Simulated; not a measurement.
**C₂H₈OSSi (SMILES CO[SiH2]SC): density, localisation and related maps**

The calculation's input:

```
crystal:
  periodic: [false, false, false]
  atoms:
    - {symbol: C, position_ang: [-1.458353, 0.763288, 1.352323]}
    - {symbol: O, position_ang: [-0.544066, 1.242139, 0.390507]}
    - {symbol: Si, position_ang: [1.019759, 0.752975, 0.322092]}
    - {symbol: S, position_ang: [1.233627, -1.331128, -0.005787]}
    - {symbol: C, position_ang: [0.502588, -1.445439, -1.666706]}
    - {symbol: H, position_ang: [-1.550720, -0.326977, 1.306581]}
    - {symbol: H, position_ang: [-1.152305, 1.044275, 2.366343]}
    - {symbol: H, position_ang: [-2.432348, 1.209717, 1.146496]}
    - {symbol: H, position_ang: [1.594771, 1.527685, -0.801510]}
    - {symbol: H, position_ang: [1.726423, 0.994330, 1.607778]}
    - {symbol: H, position_ang: [0.556310, -2.491527, -1.965809]}
    - {symbol: H, position_ang: [1.064961, -0.842865, -2.379678]}
    - {symbol: H, position_ang: [-0.540147, -1.131174, -1.657830]}
basis:
  gaussian: {orbitals: def2-TZVPP}
hamiltonian: {xc: pbe0, dispersion: d4}
output: {orbitals: {seedname: orbitals}}
```

Command:

```sh
dft run in.yaml --threads 2 --pin off --events-out ev --progress --plain --max-ram 32768MiB --backend cuda --devices 0, --max-vram 18GiB
```

Geometry: PBE0-D4/def2-TZVP.

Method: RKS PBE0-D4/def2-TZVPP.

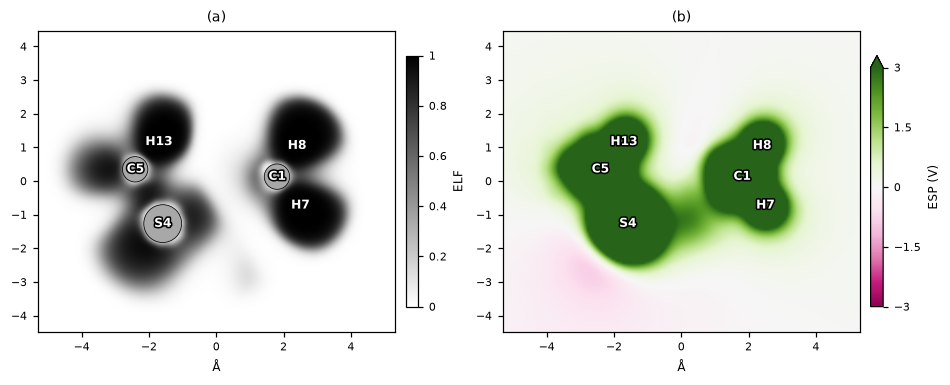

Figure 1. (a) ELF; (b) electrostatic potential on the plane of atoms H7, C1 and H8. Grey discs cover the atomic cores in the ELF map.

### Read the bonding off the picture.

Atoms in the plane: C, S and H. C–S (1.82 Å): the ELF peaks at about 0.90 between the atoms; localised, covalent bonding. C–H (1.09 Å): the ELF climbs to about 1 towards the hydrogen, as it does in any bond to H: an ordinary covalent bond to hydrogen. The ELF also peaks beside S4, away from the bonds: lone-pair regions. In this plane, outside the dense part of the molecule, the potential is most negative (−0.8 V) near S4.

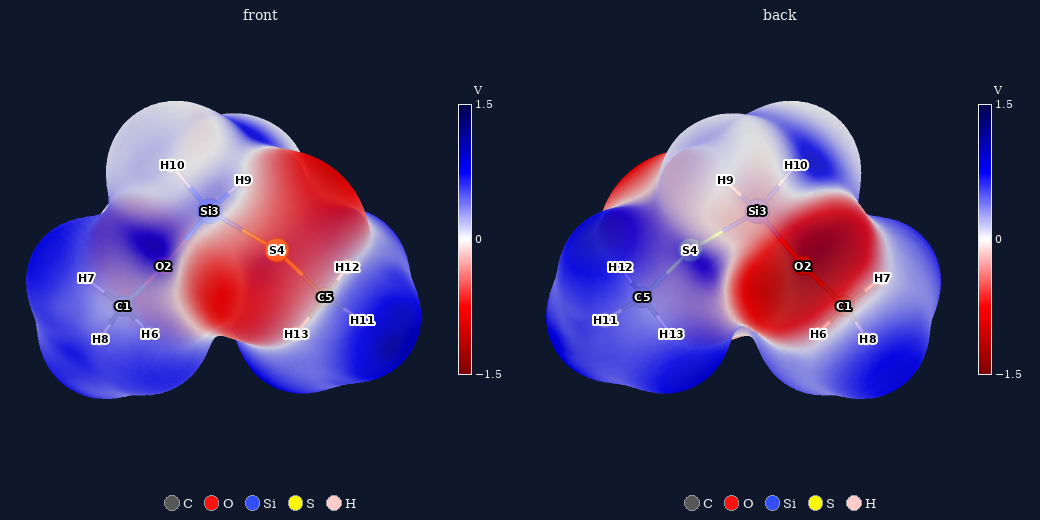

Figure 2. The molecular electrostatic potential painted on the density surface at 0.002 e/bohr³, seen from the front and from behind; the colour scale runs from red (negative) to blue (positive).

### Where is the surface potential most negative and most positive?

The most negative region (about −1.2 V, or −28 kcal/mol for a unit charge) lies over O2, the most positive (about +1.0 V, or +23 kcal/mol for a unit charge) over H11. O2 is a likely acceptor of a hydrogen bond.

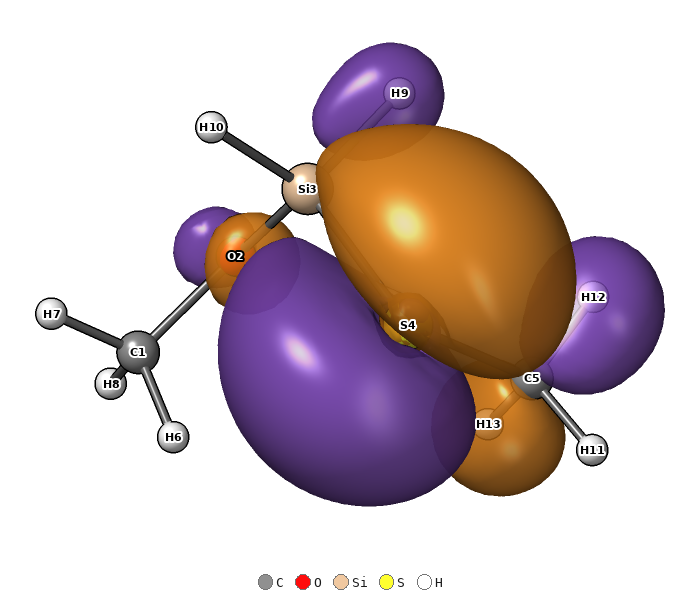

Figure 3. The HOMO at ±0.08 Å⁻³ᐟ² (orange and purple are the two phases), seen at a tilt.

### Describe this orbital and give its energy.

By Hirshfeld shares it lies mainly on S4 (about 75 %) and C5 (about 5 %); largely a lone pair of S4. Its energy is −7.06 eV.

Run time: a run of the PBE0-D4/def2-TZVPP single point behind this (13 atoms in its input) took 12 s on one NVIDIA H100 GPU, with 2 threads of AMD EPYC 7R13. The host and GPU were shared, and the program was a development build.
